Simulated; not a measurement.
## Molecular dynamics, with input and output: SiNH5ClOF (part 1 of 4)

The run: molecular dynamics of SiNH5ClOF. Method and program: RKS PBE/cc-pVDZ.

It belongs to a series of runs on one base structure; here: dynamics from the highest image of the converged band.

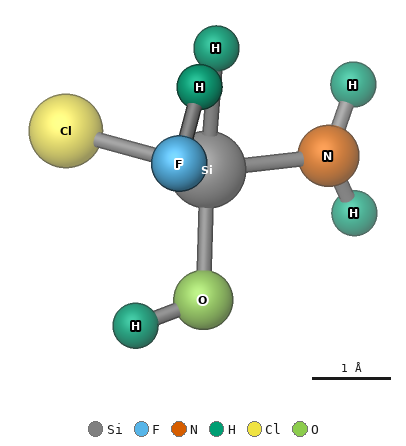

**Figure 1.** The input geometry (ball-and-stick view, seen at a tilt).

Input file
```yaml
crystal:
  periodic: [false, false, false]
  atoms:
    - { symbol: Si, position_ang: [0.207336, 0.15266, 0.007493] }
    - { symbol: F, position_ang: [-0.16588, 0.474568, 1.968041] }
    - { symbol: "N", position_ang: [1.787756, -0.126003, -0.624538] }
    - { symbol: H, position_ang: [1.936203, -0.976019, -1.177174] }
    - { symbol: H, position_ang: [2.342235, 0.661125, -0.96704] }
    - { symbol: Cl, position_ang: [-1.415423, 1.026699, -1.043588] }
    - { symbol: O, position_ang: [-0.274002, -1.459608, 0.180745] }
    - { symbol: H, position_ang: [-1.213847, -1.539207, 0.431807] }
    - { symbol: H, position_ang: [0.711449, 1.684264, 0.503202] }
    - { symbol: H, position_ang: [0.351774, 1.329221, 1.464152] }
basis:
  gaussian: { orbitals: cc-pVDZ }
hamiltonian:
  xc: pbe
md:
  timestep: 0.5
  n_steps: 200
  ensemble: nve
  temperature: 100.0
  initial_velocities: maxwell_boltzmann
  seed: 6197
```

Machine: 2 threads of Arm Neoverse V1, 24 GiB of memory available, shared host.

Launch command:
```bash
dft run input.yaml --threads 2 --pin off --max-ram 3072MiB --backend cpu --events-out ev --progress --plain --runs-dir out
```

What the program printed
```
Engine: dft, aarch64-unknown-linux-gnu
Functional definition: PBE
  parameter kappa = 0.804
  parameter beta = 0.06672455060314922
  exchange = pbe_x(kappa = kappa, mu = beta*pi^2/3)
  correlation = pbe_c(beta = beta)
1261 factors; their error is unknown
mean field evaluation 1: about -26710.4133 eV, gradient 8.0e1 eV
mean field evaluation 2: about -26648.5872 eV, gradient 1.8e2 eV
mean field evaluation 4: about -26721.6704 eV, gradient 1.9e1 eV
mean field evaluation 8: about -26722.2701 eV, gradient 1.6e-1 eV
mean field evaluation 16: about -26722.2141 eV, gradient 5.6e-4 eV
mean field -26722.21413586 eV, -982.0232565255 hartree, gradient 5.2e-5 eV, S^2 0.000000; 0 other end points of the search recorded, 0 dependent functions left out
the calculation of the forces begins
reference -26722.21416933 eV, -982.0232577554 hartree; 30, 30 occupied and 73, 73 virtual orbitals, 1261 factors
md step     0: t =     0.00 fs  T =   100.0 K  F+E_penalty+E_count = -26722.21413586 eV  E_kin = 0.103408 eV  conserved = -26722.11072786 eV  (29 SCF iters)
these checks for a lower state are left out or cut short: starts, cluster_reference, orbital_swaps, neighbouring_geometries, increment
1261 factors; their error is unknown
mean field -26722.21224058 eV, -982.0231868752 hartree, gradient 9.2e-6 eV, S^2 0.000000; 0 other end points of the search recorded, 0 dependent functions left out
the calculation of the forces begins
reference -26722.21227402 eV, -982.0231881042 hartree; 30, 30 occupied and 73, 73 virtual orbitals, 1261 factors
md step     1: t =     0.50 fs  T =    98.2 K  F+E_penalty+E_count = -26722.21224058 eV  E_kin = 0.101529 eV  conserved = -26722.11071125 eV  (31 SCF iters)
[... from here on the SCF iterations and repeated set-up lines of each step are left out, up to the last step ...]
md step     2: t =     1.00 fs  T =    94.5 K  F+E_penalty+E_count = -26722.20843000 eV  E_kin = 0.097760 eV  conserved = -26722.11066958 eV  (31 SCF iters)
md step     3: t =     1.50 fs  T =    89.7 K  F+E_penalty+E_count = -26722.20335740 eV  E_kin = 0.092739 eV  conserved = -26722.11061851 eV  (31 SCF iters)
md step     4: t =     2.00 fs  T =    84.4 K  F+E_penalty+E_count = -26722.19781790 eV  E_kin = 0.087239 eV  conserved = -26722.11057869 eV  (31 SCF iters)
md step     5: t =     2.50 fs  T =    79.2 K  F+E_penalty+E_count = -26722.19243385 eV  E_kin = 0.081869 eV  conserved = -26722.11056467 eV  (31 SCF iters)
md step     6: t =     3.00 fs  T =    74.3 K  F+E_penalty+E_count = -26722.18743148 eV  E_kin = 0.076854 eV  conserved = -26722.11057781 eV  (31 SCF iters)
md step     7: t =     3.50 fs  T =    69.6 K  F+E_penalty+E_count = -26722.18261948 eV  E_kin = 0.072014 eV  conserved = -26722.11060582 eV  (31 SCF iters)
md step     8: t =     4.00 fs  T =    64.7 K  F+E_penalty+E_count = -26722.17757591 eV  E_kin = 0.066946 eV  conserved = -26722.11062971 eV  (31 SCF iters)
md step     9: t =     4.50 fs  T =    59.3 K  F+E_penalty+E_count = -26722.17193971 eV  E_kin = 0.061306 eV  conserved = -26722.11063355 eV  (31 SCF iters)
md step    10: t =     5.00 fs  T =    53.2 K  F+E_penalty+E_count = -26722.16565755 eV  E_kin = 0.055046 eV  conserved = -26722.11061167 eV  (32 SCF iters)
md step    11: t =     5.50 fs  T =    46.9 K  F+E_penalty+E_count = -26722.15907421 eV  E_kin = 0.048504 eV  conserved = -26722.11057022 eV  (32 SCF iters)
md step    12: t =     6.00 fs  T =    40.9 K  F+E_penalty+E_count = -26722.15283880 eV  E_kin = 0.042315 eV  conserved = -26722.11052366 eV  (32 SCF iters)
md step    13: t =     6.50 fs  T =    36.0 K  F+E_penalty+E_count = -26722.14768075 eV  E_kin = 0.037192 eV  conserved = -26722.11048834 eV  (31 SCF iters)
md step    14: t =     7.00 fs  T =    32.6 K  F+E_penalty+E_count = -26722.14415534 eV  E_kin = 0.033679 eV  conserved = -26722.11047644 eV  (32 SCF iters)
md step    15: t =     7.50 fs  T =    30.9 K  F+E_penalty+E_count = -26722.14245714 eV  E_kin = 0.031967 eV  conserved = -26722.11049002 eV  (32 SCF iters)
md step    16: t =     8.00 fs  T =    30.8 K  F+E_penalty+E_count = -26722.14237429 eV  E_kin = 0.031851 eV  conserved = -26722.11052326 eV  (31 SCF iters)
md step    17: t =     8.50 fs  T =    31.7 K  F+E_penalty+E_count = -26722.14338600 eV  E_kin = 0.032823 eV  conserved = -26722.11056300 eV  (31 SCF iters)
md step    18: t =     9.00 fs  T =    33.1 K  F+E_penalty+E_count = -26722.14487074 eV  E_kin = 0.034277 eV  conserved = -26722.11059388 eV  (29 SCF iters)
md step    19: t =     9.50 fs  T =    34.6 K  F+E_penalty+E_count = -26722.14634550 eV  E_kin = 0.035741 eV  conserved = -26722.11060444 eV  (32 SCF iters)
md step    20: t =    10.00 fs  T =    35.8 K  F+E_penalty+E_count = -26722.14764550 eV  E_kin = 0.037054 eV  conserved = -26722.11059146 eV  (32 SCF iters)
md step    21: t =    10.50 fs  T =    37.1 K  F+E_penalty+E_count = -26722.14897137 eV  E_kin = 0.038409 eV  conserved = -26722.11056228 eV  (31 SCF iters)
md step    22: t =    11.00 fs  T =    38.9 K  F+E_penalty+E_count = -26722.15077253 eV  E_kin = 0.040240 eV  conserved = -26722.11053258 eV  (31 SCF iters)
md step    23: t =    11.50 fs  T =    41.6 K  F+E_penalty+E_count = -26722.15350486 eV  E_kin = 0.042986 eV  conserved = -26722.11051928 eV  (31 SCF iters)
md step    24: t =    12.00 fs  T =    45.3 K  F+E_penalty+E_count = -26722.15736979 eV  E_kin = 0.046838 eV  conserved = -26722.11053223 eV  (32 SCF iters)
md step    25: t =    12.50 fs  T =    49.9 K  F+E_penalty+E_count = -26722.16216502 eV  E_kin = 0.051597 eV  conserved = -26722.11056823 eV  (31 SCF iters)
md step    26: t =    13.00 fs  T =    54.9 K  F+E_penalty+E_count = -26722.16733277 eV  E_kin = 0.056720 eV  conserved = -26722.11061261 eV  (31 SCF iters)
md step    27: t =    13.50 fs  T =    59.5 K  F+E_penalty+E_count = -26722.17218567 eV  E_kin = 0.061539 eV  conserved = -26722.11064649 eV  (31 SCF iters)
md step    28: t =    14.00 fs  T =    63.4 K  F+E_penalty+E_count = -26722.17619699 eV  E_kin = 0.065541 eV  conserved = -26722.11065631 eV  (31 SCF iters)
md step    29: t =    14.50 fs  T =    66.3 K  F+E_penalty+E_count = -26722.17921150 eV  E_kin = 0.068572 eV  conserved = -26722.11063959 eV  (31 SCF iters)
md step    30: t =    15.00 fs  T =    68.5 K  F+E_penalty+E_count = -26722.18148634 eV  E_kin = 0.070882 eV  conserved = -26722.11060484 eV  (31 SCF iters)
md step    31: t =    15.50 fs  T =    70.6 K  F+E_penalty+E_count = -26722.18356163 eV  E_kin = 0.072995 eV  conserved = -26722.11056649 eV  (31 SCF iters)
md step    32: t =    16.00 fs  T =    73.0 K  F+E_penalty+E_count = -26722.18603752 eV  E_kin = 0.075499 eV  conserved = -26722.11053804 eV  (31 SCF iters)
md step    33: t =    16.50 fs  T =    76.2 K  F+E_penalty+E_count = -26722.18936214 eV  E_kin = 0.078835 eV  conserved = -26722.11052708 eV  (31 SCF iters)
md step    34: t =    17.00 fs  T =    80.4 K  F+E_penalty+E_count = -26722.19371140 eV  E_kin = 0.083178 eV  conserved = -26722.11053327 eV  (32 SCF iters)
md step    35: t =    17.50 fs  T =    85.5 K  F+E_penalty+E_count = -26722.19899250 eV  E_kin = 0.088443 eV  conserved = -26722.11054956 eV  (31 SCF iters)
md step    36: t =    18.00 fs  T =    91.3 K  F+E_penalty+E_count = -26722.20495367 eV  E_kin = 0.094388 eV  conserved = -26722.11056546 eV  (31 SCF iters)
md step    37: t =    18.50 fs  T =    97.5 K  F+E_penalty+E_count = -26722.21135094 eV  E_kin = 0.100780 eV  conserved = -26722.11057066 eV  (29 SCF iters)
md step    38: t =    19.00 fs  T =   104.0 K  F+E_penalty+E_count = -26722.21811235 eV  E_kin = 0.107554 eV  conserved = -26722.11055839 eV  (31 SCF iters)
md step    39: t =    19.50 fs  T =   111.1 K  F+E_penalty+E_count = -26722.22544290 eV  E_kin = 0.114914 eV  conserved = -26722.11052868 eV  (32 SCF iters)
md step    40: t =    20.00 fs  T =   119.3 K  F+E_penalty+E_count = -26722.23382442 eV  E_kin = 0.123335 eV  conserved = -26722.11048910 eV  (31 SCF iters)
md step    41: t =    20.50 fs  T =   129.0 K  F+E_penalty+E_count = -26722.24389606 eV  E_kin = 0.133443 eV  conserved = -26722.11045313 eV  (31 SCF iters)
md step    42: t =    21.00 fs  T =   141.0 K  F+E_penalty+E_count = -26722.25624701 eV  E_kin = 0.145813 eV  conserved = -26722.11043407 eV  (30 SCF iters)
md step    43: t =    21.50 fs  T =   155.5 K  F+E_penalty+E_count = -26722.27121084 eV  E_kin = 0.160771 eV  conserved = -26722.11043944 eV  (31 SCF iters)
md step    44: t =    22.00 fs  T =   172.4 K  F+E_penalty+E_count = -26722.28876452 eV  E_kin = 0.178300 eV  conserved = -26722.11046422 eV  (30 SCF iters)
md step    45: t =    22.50 fs  T =   191.6 K  F+E_penalty+E_count = -26722.30860862 eV  E_kin = 0.198116 eV  conserved = -26722.11049278 eV  (30 SCF iters)
md step    46: t =    23.00 fs  T =   212.7 K  F+E_penalty+E_count = -26722.33040475 eV  E_kin = 0.219898 eV  conserved = -26722.11050650 eV  (30 SCF iters)
md step    47: t =    23.50 fs  T =   235.5 K  F+E_penalty+E_count = -26722.35405821 eV  E_kin = 0.243565 eV  conserved = -26722.11049293 eV  (30 SCF iters)
md step    48: t =    24.00 fs  T =   260.6 K  F+E_penalty+E_count = -26722.37990192 eV  E_kin = 0.269450 eV  conserved = -26722.11045231 eV  (29 SCF iters)
md step    49: t =    24.50 fs  T =   288.5 K  F+E_penalty+E_count = -26722.40867961 eV  E_kin = 0.298281 eV  conserved = -26722.11039890 eV  (29 SCF iters)
md step    50: t =    25.00 fs  T =   320.1 K  F+E_penalty+E_count = -26722.44131643 eV  E_kin = 0.330961 eV  conserved = -26722.11035526 eV  (29 SCF iters)
md step    51: t =    25.50 fs  T =   356.1 K  F+E_penalty+E_count = -26722.47856440 eV  E_kin = 0.368222 eV  conserved = -26722.11034275 eV  (29 SCF iters)
md step    52: t =    26.00 fs  T =   396.8 K  F+E_penalty+E_count = -26722.52067313 eV  E_kin = 0.410302 eV  conserved = -26722.11037155 eV  (29 SCF iters)
md step    53: t =    26.50 fs  T =   441.7 K  F+E_penalty+E_count = -26722.56723803 eV  E_kin = 0.456803 eV  conserved = -26722.11043475 eV  (29 SCF iters)
md step    54: t =    27.00 fs  T =   490.1 K  F+E_penalty+E_count = -26722.61730800 eV  E_kin = 0.506796 eV  conserved = -26722.11051202 eV  (29 SCF iters)
md step    55: t =    27.50 fs  T =   540.7 K  F+E_penalty+E_count = -26722.66970807 eV  E_kin = 0.559130 eV  conserved = -26722.11057795 eV  (29 SCF iters)
md step    56: t =    28.00 fs  T =   592.6 K  F+E_penalty+E_count = -26722.72343659 eV  E_kin = 0.612823 eV  conserved = -26722.11061394 eV  (29 SCF iters)
md step    57: t =    28.50 fs  T =   645.4 K  F+E_penalty+E_count = -26722.77796197 eV  E_kin = 0.667347 eV  conserved = -26722.11061481 eV  (29 SCF iters)
md step    58: t =    29.00 fs  T =   698.9 K  F+E_penalty+E_count = -26722.83330404 eV  E_kin = 0.722713 eV  conserved = -26722.11059121 eV  (29 SCF iters)
md step    59: t =    29.50 fs  T =   753.6 K  F+E_penalty+E_count = -26722.88986925 eV  E_kin = 0.779303 eV  conserved = -26722.11056587 eV  (30 SCF iters)
md step    60: t =    30.00 fs  T =   809.9 K  F+E_penalty+E_count = -26722.94809884 eV  E_kin = 0.837534 eV  conserved = -26722.11056520 eV  (30 SCF iters)
md step    61: t =    30.50 fs  T =   867.9 K  F+E_penalty+E_count = -26723.00806026 eV  E_kin = 0.897452 eV  conserved = -26722.11060849 eV  (29 SCF iters)
md step    62: t =    31.00 fs  T =   926.9 K  F+E_penalty+E_count = -26723.06915600 eV  E_kin = 0.958460 eV  conserved = -26722.11069593 eV  (29 SCF iters)
md step    63: t =    31.50 fs  T =   985.7 K  F+E_penalty+E_count = -26723.13012574 eV  E_kin = 1.019322 eV  conserved = -26722.11080412 eV  (29 SCF iters)
md step    64: t =    32.00 fs  T =  1043.0 K  F+E_penalty+E_count = -26723.18941321 eV  E_kin = 1.078521 eV  conserved = -26722.11089250 eV  (29 SCF iters)
md step    65: t =    32.50 fs  T =  1097.5 K  F+E_penalty+E_count = -26723.24577728 eV  E_kin = 1.134852 eV  conserved = -26722.11092554 eV  (29 SCF iters)
md step    66: t =    33.00 fs  T =  1148.8 K  F+E_penalty+E_count = -26723.29880721 eV  E_kin = 1.187907 eV  conserved = -26722.11090035 eV  (29 SCF iters)
md step    67: t =    33.50 fs  T =  1197.3 K  F+E_penalty+E_count = -26723.34894701 eV  E_kin = 1.238091 eV  conserved = -26722.11085576 eV  (29 SCF iters)
md step    68: t =    34.00 fs  T =  1243.7 K  F+E_penalty+E_count = -26723.39690747 eV  E_kin = 1.286060 eV  conserved = -26722.11084789 eV  (29 SCF iters)
md step    69: t =    34.50 fs  T =  1288.0 K  F+E_penalty+E_count = -26723.44283600 eV  E_kin = 1.331930 eV  conserved = -26722.11090638 eV  (30 SCF iters)
md step    70: t =    35.00 fs  T =  1329.6 K  F+E_penalty+E_count = -26723.48588985 eV  E_kin = 1.374880 eV  conserved = -26722.11100979 eV  (30 SCF iters)
md step    71: t =    35.50 fs  T =  1366.9 K  F+E_penalty+E_count = -26723.52456312 eV  E_kin = 1.413458 eV  conserved = -26722.11110478 eV  (30 SCF iters)
md step    72: t =    36.00 fs  T =  1398.7 K  F+E_penalty+E_count = -26723.55748286 eV  E_kin = 1.446334 eV  conserved = -26722.11114933 eV  (30 SCF iters)
md step    73: t =    36.50 fs  T =  1424.4 K  F+E_penalty+E_count = -26723.58405027 eV  E_kin = 1.472912 eV  conserved = -26722.11113799 eV  (30 SCF iters)
md step    74: t =    37.00 fs  T =  1444.2 K  F+E_penalty+E_count = -26723.60453691 eV  E_kin = 1.493440 eV  conserved = -26722.11109672 eV  (29 SCF iters)
md step    75: t =    37.50 fs  T =  1458.9 K  F+E_penalty+E_count = -26723.61969667 eV  E_kin = 1.508637 eV  conserved = -26722.11105957 eV  (29 SCF iters)
md step    76: t =    38.00 fs  T =  1469.1 K  F+E_penalty+E_count = -26723.63022608 eV  E_kin = 1.519176 eV  conserved = -26722.11105050 eV  (29 SCF iters)
md step    77: t =    38.50 fs  T =  1475.0 K  F+E_penalty+E_count = -26723.63638300 eV  E_kin = 1.525311 eV  conserved = -26722.11107209 eV  (29 SCF iters)
md step    78: t =    39.00 fs  T =  1476.5 K  F+E_penalty+E_count = -26723.63793650 eV  E_kin = 1.526831 eV  conserved = -26722.11110538 eV  (29 SCF iters)
md step    79: t =    39.50 fs  T =  1473.1 K  F+E_penalty+E_count = -26723.63446089 eV  E_kin = 1.523343 eV  conserved = -26722.11111754 eV  (29 SCF iters)
md step    80: t =    40.00 fs  T =  1464.9 K  F+E_penalty+E_count = -26723.62585425 eV  E_kin = 1.514780 eV  conserved = -26722.11107466 eV  (30 SCF iters)
md step    81: t =    40.50 fs  T =  1452.4 K  F+E_penalty+E_count = -26723.61284851 eV  E_kin = 1.501883 eV  conserved = -26722.11096533 eV  (30 SCF iters)
md step    82: t =    41.00 fs  T =  1437.4 K  F+E_penalty+E_count = -26723.59718035 eV  E_kin = 1.486365 eV  conserved = -26722.11081485 eV  (30 SCF iters)
md step    83: t =    41.50 fs  T =  1422.1 K  F+E_penalty+E_count = -26723.58119916 eV  E_kin = 1.470522 eV  conserved = -26722.11067747 eV  (30 SCF iters)
md step    84: t =    42.00 fs  T =  1408.4 K  F+E_penalty+E_count = -26723.56704200 eV  E_kin = 1.456439 eV  conserved = -26722.11060314 eV  (31 SCF iters)
md step    85: t =    42.50 fs  T =  1397.7 K  F+E_penalty+E_count = -26723.55591064 eV  E_kin = 1.445315 eV  conserved = -26722.11059527 eV  (31 SCF iters)
md step    86: t =    43.00 fs  T =  1390.0 K  F+E_penalty+E_count = -26723.54802719 eV  E_kin = 1.437418 eV  conserved = -26722.11060888 eV  (29 SCF iters)
md step    87: t =    43.50 fs  T =  1385.5 K  F+E_penalty+E_count = -26723.54329316 eV  E_kin = 1.432702 eV  conserved = -26722.11059129 eV  (29 SCF iters)
md step    88: t =    44.00 fs  T =  1384.4 K  F+E_penalty+E_count = -26723.54207951 eV  E_kin = 1.431557 eV  conserved = -26722.11052216 eV  (29 SCF iters)
md step    89: t =    44.50 fs  T =  1387.8 K  F+E_penalty+E_count = -26723.54553791 eV  E_kin = 1.435114 eV  conserved = -26722.11042346 eV  (29 SCF iters)
md step    90: t =    45.00 fs  T =  1397.3 K  F+E_penalty+E_count = -26723.55526621 eV  E_kin = 1.444925 eV  conserved = -26722.11034081 eV  (31 SCF iters)
md step    91: t =    45.50 fs  T =  1414.1 K  F+E_penalty+E_count = -26723.57259847 eV  E_kin = 1.462281 eV  conserved = -26722.11031728 eV  (30 SCF iters)
md step    92: t =    46.00 fs  T =  1438.5 K  F+E_penalty+E_count = -26723.59792200 eV  E_kin = 1.487547 eV  conserved = -26722.11037477 eV  (31 SCF iters)
md step    93: t =    46.50 fs  T =  1469.7 K  F+E_penalty+E_count = -26723.63032310 eV  E_kin = 1.519817 eV  conserved = -26722.11050616 eV  (31 SCF iters)
md step    94: t =    47.00 fs  T =  1505.7 K  F+E_penalty+E_count = -26723.66770605 eV  E_kin = 1.557032 eV  conserved = -26722.11067425 eV  (30 SCF iters)
md step    95: t =    47.50 fs  T =  1543.9 K  F+E_penalty+E_count = -26723.70738292 eV  E_kin = 1.596560 eV  conserved = -26722.11082331 eV  (30 SCF iters)
md step    96: t =    48.00 fs  T =  1582.1 K  F+E_penalty+E_count = -26723.74693650 eV  E_kin = 1.636031 eV  conserved = -26722.11090512 eV  (31 SCF iters)
md step    97: t =    48.50 fs  T =  1618.9 K  F+E_penalty+E_count = -26723.78496093 eV  E_kin = 1.674053 eV  conserved = -26722.11090755 eV  (28 SCF iters)
md step    98: t =    49.00 fs  T =  1654.0 K  F+E_penalty+E_count = -26723.82123849 eV  E_kin = 1.710369 eV  conserved = -26722.11086962 eV  (30 SCF iters)
md step    99: t =    49.50 fs  T =  1687.8 K  F+E_penalty+E_count = -26723.85616221 eV  E_kin = 1.745306 eV  conserved = -26722.11085645 eV  (30 SCF iters)
md step   100: t =    50.00 fs  T =  1720.2 K  F+E_penalty+E_count = -26723.88977538 eV  E_kin = 1.778864 eV  conserved = -26722.11091115 eV  (29 SCF iters)
md step   101: t =    50.50 fs  T =  1750.5 K  F+E_penalty+E_count = -26723.92115757 eV  E_kin = 1.810142 eV  conserved = -26722.11101559 eV  (29 SCF iters)
md step   102: t =    51.00 fs  T =  1777.0 K  F+E_penalty+E_count = -26723.94866778 eV  E_kin = 1.837555 eV  conserved = -26722.11111239 eV  (30 SCF iters)
md step   103: t =    51.50 fs  T =  1798.4 K  F+E_penalty+E_count = -26723.97079675 eV  E_kin = 1.859647 eV  conserved = -26722.11114953 eV  (30 SCF iters)
md step   104: t =    52.00 fs  T =  1814.0 K  F+E_penalty+E_count = -26723.98695031 eV  E_kin = 1.875836 eV  conserved = -26722.11111451 eV  (30 SCF iters)
md step   105: t =    52.50 fs  T =  1824.4 K  F+E_penalty+E_count = -26723.99765223 eV  E_kin = 1.886619 eV  conserved = -26722.11103312 eV  (30 SCF iters)
md step   106: t =    53.00 fs  T =  1830.8 K  F+E_penalty+E_count = -26724.00415895 eV  E_kin = 1.893212 eV  conserved = -26722.11094724 eV  (29 SCF iters)
md step   107: t =    53.50 fs  T =  1834.4 K  F+E_penalty+E_count = -26724.00780722 eV  E_kin = 1.896915 eV  conserved = -26722.11089239 eV  (30 SCF iters)
```

Time and hardware: the PBE/cc-pVDZ dynamics run behind this (10 atoms in its input) needed 7.4 min of wall time on 2 threads of Arm Neoverse V1. The machine was shared with other jobs. The program was a development build.
